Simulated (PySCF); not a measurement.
# C₃H₇BOSi: what the fields show

```xyz
13

B    -2.4026    1.3459   -0.5896
Si   -1.5511   -0.3118   -0.0136
O    -1.9937   -1.4892   -1.0723
C     0.3096   -0.1928    0.0017
C     1.5106   -0.0920   -0.0020
C     2.9542    0.0223   -0.0036
H    -3.0094    1.4354   -1.5841
H    -2.3147    2.3098    0.0673
H    -1.8562   -0.8147    1.3489
H    -1.6301   -2.3686   -1.0204
H     3.2925    0.4611   -0.9427
H     3.2780    0.6572    0.8215
H     3.4084   -0.9623    0.1097
```

Geometry: GFN2-xTB.

These are results of PBE0/pcSseg-1, SCF density, gas phase, non-relativistic in PySCF 2.14.0, not measurements.

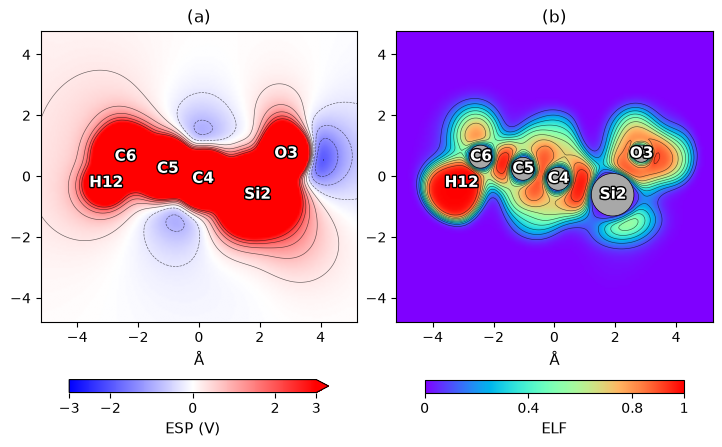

Figure 1. (a) molecular electrostatic potential; (b) ELF on the plane of atoms O3, Si2 and C4. Grey discs cover the atomic cores in the ELF map.

Question: What do the fields say about this system?

Answer: The section cuts through Si, O, C and H sites. C–C (1.21 Å): the ELF peaks at about 0.85 between the atoms (a multiple bond). Si–O (1.64 Å): the ELF peaks at about 0.85 between the atoms; a shared but strongly polarised pair. C–Si (1.86 Å): the ELF peaks at about 0.95 between the atoms: a shared electron pair. C–H (1.09 Å): the ELF climbs to about 1 towards the hydrogen, as it does in any bond to H; a covalent bond by its length. The ELF also peaks beside O3, away from the bonds: lone-pair regions. In this plane, outside the dense part of the molecule, the potential is most negative (−1.9 V) near O3.

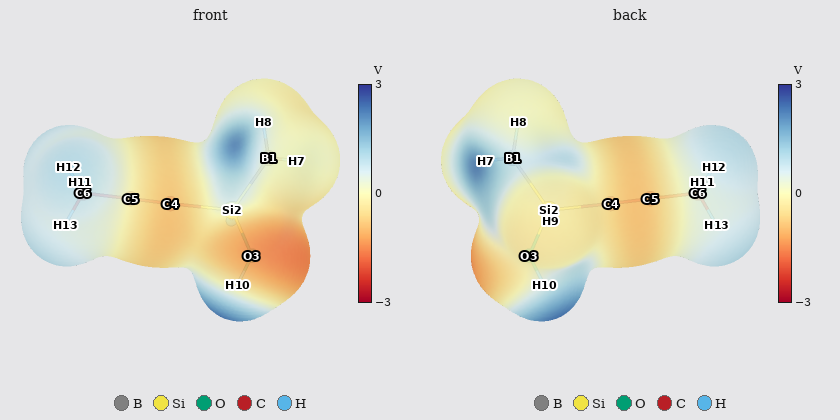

Figure 2. The electrostatic potential painted on the density surface at 0.002 e/bohr³, seen from the front and from behind; the colour scale runs from red (negative) to blue (positive).

Question: Describe the electrostatic potential map.

Answer: The most negative region (about −1.6 V, or −37 kcal/mol for a unit charge) lies over O3, the most positive (about +2.2 V, or +51 kcal/mol for a unit charge) over B1 and H10. O3 is a likely acceptor of a hydrogen bond.

Question: How polar is the molecule by this calculation?

Answer: Its dipole moment is 1.92 D.

The PBE0/pcSseg-1 NMR shielding run behind this (13 atoms in its input) took 26 s of wall time on one thread of AMD EPYC 7R43, with a peak memory of 0.71 GiB. The host was shared with other jobs, which can slow a run.
